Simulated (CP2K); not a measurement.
# CH4Mg (SMILES [CH3][MgH]): PM6

Aim: the energy change on altering one bond length of CH4Mg at PM6, from 2 runs. 

The results are computed with CP2K 2026.2.

1 further run of the same task is left out (set aside as unsound or not needed).

**1. The system as given**

CH4Mg has 6 atoms, charge 0, and is taken as a singlet. SMILES: `[CH3][MgH]`. Geometry: a GFN2-xTB relaxation, a rough one for these elements and not checked as a minimum.

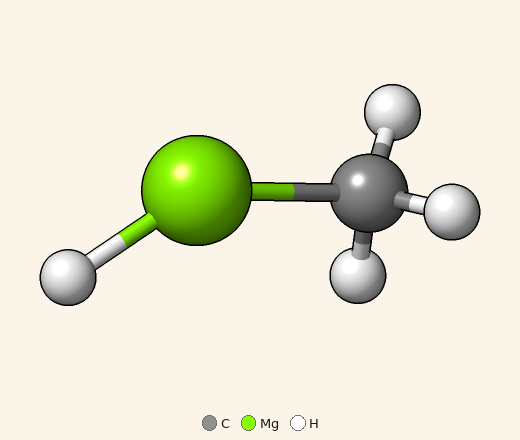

The structure, seen from a chosen angle (carbon grey, magnesium green, hydrogen white).

**2. The energy at PM6**

Contents of qs.inp:

```
&GLOBAL
  PROJECT_NAME qs
  RUN_TYPE ENERGY
  PRINT_LEVEL MEDIUM
&END

&FORCE_EVAL
  METHOD QUICKSTEP
  &DFT
    &QS
      METHOD PM6
      EPS_DEFAULT 1.0E-10
      &SE
        &COULOMB
          CUTOFF [angstrom] 50
          RC_RANGE [angstrom] 0
        &END
        &EXCHANGE
          CUTOFF [angstrom] 50
          RC_RANGE [angstrom] 0
        &END
      &END
    &END
    &POISSON
      PERIODIC NONE
      POISSON_SOLVER ANALYTIC
    &END
    &SCF
      SCF_GUESS ATOMIC
      EPS_SCF 1.0E-06
      MAX_SCF 80
      ADDED_MOS 2
      &DIAGONALIZATION
        ALGORITHM STANDARD
      &END
      &MIXING
        METHOD DIRECT_P_MIXING
        ALPHA 0.4
      &END
    &END
    ! extra output
    &PRINT
      &MOMENTS
        PERIODIC F
        REFERENCE COM
        MAX_MOMENT 1
      &END
      &MO ON
        ENERGIES T
        OCCUPATION_NUMBERS T
        NDIGITS 6
        &EACH
          QS_SCF 0
        &END
        ADD_LAST NUMERIC
      &END
      &HIRSHFELD OFF
      &END
    &END
  &END
  ! structure
  &SUBSYS
    &CELL
      ABC 13.5 15.4 15
      PERIODIC NONE
    &END
    &COORD
      UNIT bohr
      C     -0.2017850    -1.0506688    -0.9373608
      Mg     1.0630843     1.1910188     2.0934008
      H     -1.1433977     0.3177952    -2.1779283
      H     -1.6294541    -2.4401844    -0.4023794
      H      1.1908298    -2.0381074    -2.0871080
      H      0.7207226     4.0201467     3.5113757
    &END
    &TOPOLOGY
      &CENTER_COORDINATES
      &END
    &END
  &END
&END
```

Started as:

```bash
$ OMP_NUM_THREADS=1 cp2k.psmp -i qs.inp -o qs.out
```

Standard output, cut to the lines that bear on the results:

```text
CP2K| version string:                                       CP2K version 2026.2
[...]
 GLOBAL| Method name                                                        CP2K
[...]
 GLOBAL| Run type                                                         ENERGY
[...]
                             - Atoms:                                          6
[...]
                             - Spherical basis functions:                     12
[...]
 Number of electrons:                                                         10
[...]
     1 P_Mix/Diag. 0.40E+00    0.0     0.91418200        -4.3358226382 -4.34E+00
[...]
    20 DIIS/Diag.  0.20E-06    0.0     0.00000041        -7.3051836428 -4.12E-12
  *** SCF run converged in    20 steps ***
  Core-core repulsion energy [eV]:                            265.73885442265384
  Core Hamiltonian energy [eV]:                              -305.95795200066544
  Two-electron integral energy [eV]:                         -317.13011733586887
  Electronic energy [eV]:                                    -464.52301066859985
  Total energy [eV]:                                         -198.78415624594606
  Atomic reference energy [eV]:                               200.18819623475639
  Heat of formation [kcal/mol]:                                32.37793388515687
[...]
 SE_DIPOLE| Moment [Debye]         -0.37813414      -0.47300788      -0.78253646
 SE_DIPOLE| Derivative [a.u.]       0.00000000       0.00000000       0.00000000
 ENERGY| Total FORCE_EVAL ( QS ) energy [hartree]             -7.305183642766155
[...]
```

It took 0.42 s on 1 thread of Arm Neoverse N1, shared host; peak memory 0.13 GiB.

**3. The distorted shape**

Contents of qs.inp:

```
&global
   project qs
   run_type ENERGY
   print_level MEDIUM
&end global

&force_eval
   method QS
   &dft
      charge 0
      multiplicity 1
      &qs
         method PM6
         eps_default 1.0E-10
         &se
            &coulomb
               cutoff [angstrom] 50
               rc_range [angstrom] 0
            &end coulomb
            &exchange
               cutoff [angstrom] 50
               rc_range [angstrom] 0
            &end exchange
         &end se
      &end qs
      &poisson
         periodic NONE
         poisson_solver ANALYTIC
      &end poisson
      # SCF settings
      &scf
         scf_guess ATOMIC
         eps_scf 1.0E-06
         max_scf 80
         added_mos 2
         &diagonalization
            algorithm STANDARD
         &end diagonalization
         &mixing
            method DIRECT_P_MIXING
            alpha 0.4
         &end mixing
      &end scf
      # extra output
      &print
         &moments
            periodic F
            reference COM
            max_moment 1
         &end moments
         &mo ON
            energies T
            occupation_numbers T
            ndigits 6
            &each
               qs_scf 0
            &end each
            add_last NUMERIC
         &end mo
         &hirshfeld OFF
         &end hirshfeld
      &end print
   &end dft
   &subsys
      # box in angstrom
      &cell
         abc [angstrom] 13.9 15.9 15
         periodic NONE
      &end cell
      &coord
         UNIT bohr
         C      0.6547504    -0.2170237    -1.2583252
         Mg     1.9196197     2.0246639     1.7724365
         H     -0.2868623     1.1514404    -2.4988926
         H     -1.6294541    -2.4401844    -0.4023794
         H      2.0473652    -1.2044623    -2.4080723
         H      1.5772580     4.8537918     3.1904114
      &end coord
      &topology
         &center_coordinates
         &end center_coordinates
      &end topology
   &end subsys
&end force_eval
```

Started as:

```bash
$ OMP_NUM_THREADS=1 cp2k.psmp -i qs.inp > qs.out 2>&1
```

Standard output, cut to the lines that bear on the results:

```text
CP2K| version string:                                       CP2K version 2026.2
[...]
 GLOBAL| Method name                                                        CP2K
[...]
 GLOBAL| Run type                                                         ENERGY
[...]
                             - Atoms:                                          6
[...]
                             - Spherical basis functions:                     12
[...]
 Number of electrons:                                                         10
[...]
     1 P_Mix/Diag. 0.40E+00    0.0     0.91558552        -4.5044107946 -4.50E+00
[...]
    18 DIIS/Diag.  0.25E-06    0.0     0.00000071        -7.1898594795 -3.86E-11
  *** SCF run converged in    18 steps ***
  Core-core repulsion energy [eV]:                            246.97402431904055
  Core Hamiltonian energy [eV]:                              -297.28996310677843
  Two-electron integral energy [eV]:                         -290.66017476467630
  Electronic energy [eV]:                                    -442.62005048911658
  Total energy [eV]:                                         -195.64602617007606
  Atomic reference energy [eV]:                               200.18819623475639
  Heat of formation [kcal/mol]:                               104.74493833610281
[...]
 SE_DIPOLE| Moment [Debye]         -0.12822496      -0.27529888      -0.71541637
 SE_DIPOLE| Derivative [a.u.]       0.00000000       0.00000000       0.00000000
 ENERGY| Total FORCE_EVAL ( QS ) energy [hartree]             -7.189859479452281
[...]
```

Wall time 0.42 s (1 thread of Arm Neoverse N1, shared host); peak memory 0.13 GiB.

**4. What came out**

Level: PM6.

| quantity | value |
| --- | --- |
| first shape: total energy | -7.30518 Eh |
| first shape: dipole moment | 0.99 D |
| first shape: HOMO energy | -8.84 eV |
| first shape: LUMO energy | 1.76 eV |
| first shape: HOMO–LUMO gap | 10.60 eV |
| first shape: heat of formation | 32.4 kcal/mol |
| distorted shape: total energy | -7.18986 Eh |
| distorted shape: dipole moment | 0.78 D |
| distorted shape: HOMO energy | -8.64 eV |
| distorted shape: LUMO energy | 1.81 eV |
| distorted shape: HOMO–LUMO gap | 10.46 eV |
| distorted shape: heat of formation | 104.7 kcal/mol |
| energy change with the C1–H4 bond stretched from 1.092 to 1.746 Å | 3.138 eV |

What this shows: One bond (distorted shape) is far stretched, which a spin-restricted single reference describes badly. With the C1–H4 bond stretched from 1.092 to 1.746 Å the energy rises by 3.14 eV (72 kcal/mol). The first shape isn't relaxed at this level, so the change isn't measured from a minimum. A restricted reference can't describe the breaking bond well at this length.
